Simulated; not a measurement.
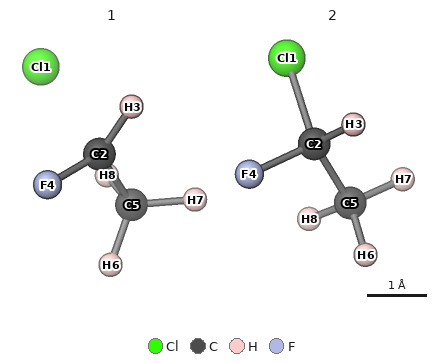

Two geometries of C2H4ClF (started from a transition state, displaced along its imaginary mode), drawn at one scale. One is the start of a relaxation, the other its converged end. Style: ball-and-stick. Shown from a free direction.

The calculation used an electronic-structure code, RKS PBE0-D4/def2-TZVP. Settings: force threshold 0.005 eV/Å; at most 200 steps.

**Which geometry has the lower energy?**

Structure 2 is the relaxed one. The energy falls by 2.168 eV in 11 geometry steps. Largest force component: 5.7 eV/Å at the start, 0.0036 eV/Å at the end. H8 moves most after the best rigid fit: 0.82 Å. By element the largest moves are H 0.82 Å, Cl 0.67 Å, F 0.54 Å, C 0.29 Å. Some distances before and after: Cl1–C2 2.401 → 1.783 Å, Cl1–C5 2.878 → 2.712 Å, C5–H8 0.963 → 1.090 Å, C2–F4 1.296 → 1.363 Å. New bonds form: Cl1–C2 (2.40 → 1.78 Å). Among the angles between lasting bonds that change: C2–C5–H8 93.4° → 110.1°, H3–C2–C5 123.6° → 113.3°, F4–C2–C5 117.0° → 110.1°. The run took 61 s on 2 threads of Arm Neoverse N1, on a shared host.
